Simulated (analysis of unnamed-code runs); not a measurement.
# Configuration coordinates: V_O in MgO

An O vacancy (V_O) in MgO (Fm3̄m), charge +1, in a supercell of 64 atoms. The excited state was held by fixing the occupations (ΔSCF, PBEsol). Points are runs on the straight line between the two relaxed structures, lines harmonic fits. The two panels have one scale, with a break between them.

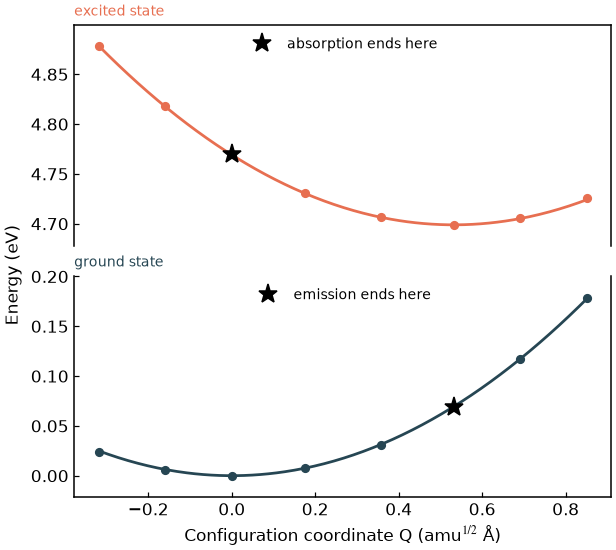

The two minima lie 0.53 amu¹ᐟ² Å apart, and the upper one is 4.70 eV higher. Absorption, straight up from the ground state's minimum, takes 4.77 eV and emission gives back 4.63 eV, so the Stokes shift is 0.14 eV. The zero-phonon line between the minima is at 4.70 eV. The curvatures amount to vibrations of 45 meV below and 46 meV above; with the relaxation energies of 0.07 and 0.07 eV this gives Huang–Rhys factors of 1.5 and 1.6. The diagram follows a single effective mode.

Unless a measurement is named, the values are calculated.

Wall times in the study that this comes from, which may hold more runs than are used here, all on 4 threads of Intel Xeon at 2.60GHz (Ice Lake), shared host:

| run | level | formula | atoms | charge | k-mesh | cutoff | runs | wall time |
| --- | --- | --- | --- | --- | --- | --- | --- | --- |
| SCF | PBEsol | MgO | 2 | 0 | 11×11×11 | 420 eV | 1 | 0.29 s |
| SCF | PBEsol | MgO | 64 | 0 | 1×1×1 | 420 eV | 1 | 1.9 s |
| relaxation of atoms | PBEsol, spin-polarised | Mg32O31 | 63 | +1 | 1×1×1 | 420 eV | 1 | 21 s |
| write-host-input (post-processing) | PBEsol | MgO | 2 | 0 | – | – | 2 | 0.35 to 0.36 s each |
| SCF | PBEsol | MgO | 8 | 0 | 2×2×2 | 420 eV | 1 | 0.37 s |
| SCF and fields at the nuclei, from a saved state | PBEsol, spin-polarised | Mg32O31 | 63 | +1 | 1×1×1 | 420 eV | 1 | 8.2 s |
| SCF, from a saved state | PBEsol | Mg32O31 | 63 | 0 | 1×1×1 | 420 eV | 1 | 4.3 s |
| SCF and bands | PBEsol | MgO | 8 | 0 | 2×2×2 | 420 eV | 1 | 1.4 s |
| place-levels (post-processing) | PBEsol | Mg32O31 | 63 | 0 | – | – | 1 | 0.16 s |
| SCF, from a saved state | PBEsol, spin-polarised | Mg32O31 | 63 | +1 | 1×1×1 | 420 eV | 18 | 2.2 to 10 s each |
| relaxation of atoms, from a saved state | PBEsol, spin-polarised | Mg32O31 | 63 | +1 | 1×1×1 | 420 eV | 1 | 23 s |

Each time is that of one step. Some steps read the files of earlier runs, which need not all be listed here.
